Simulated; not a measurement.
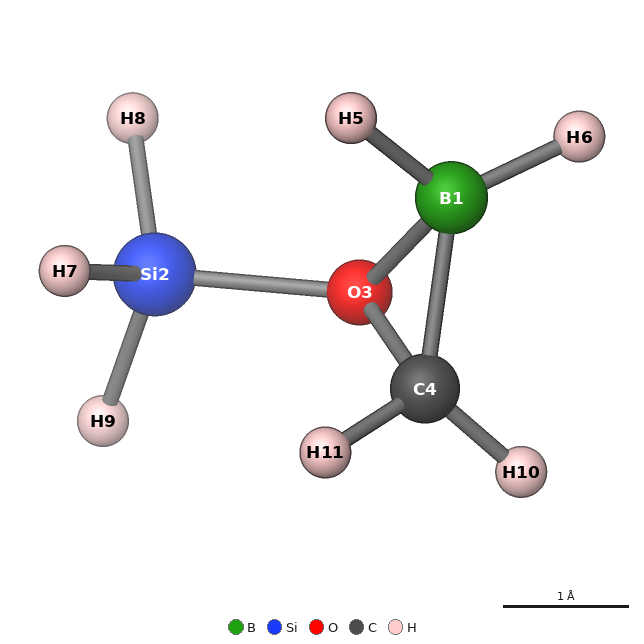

Orthographic view. Distant atoms are faded towards the background colour. Computed geometry: PBE0-D4/def2-TZVP optimisation.

Give the geometry as a Z-matrix, atoms in numerical order, with these reference atoms: 2 to 1; 3 to 1, 2; 4 to 3, 1, 2; 5 to 1, 4, 3; 6 to 1, 5, 3; 7 to 2, 3, 4; 8 to 2, 7, 3; 9 to 2, 8, 7; 10 to 4, 3, 1; 11 to 4, 10, 3.

```
B  
Si   1   2.920
O    1   1.664   2    29.3
C    3   1.490   1    58.7   2  -110.1
H    1   1.200   4   118.3   3    95.4
H    1   1.194   5   120.8   3   129.6
H    2   1.482   3   109.5   4    33.2
H    2   1.478   7   111.9   3  -117.5
H    2   1.483   8   111.5   7   124.0
H    4   1.085   3   108.3   1  -118.3
H    4   1.089  10   113.2   3   123.9
```

The PBE0-D4/def2-TZVP run behind this (11 atoms in its input) took 37 s of wall time on 4 threads (processor not recorded). The program was a development build.
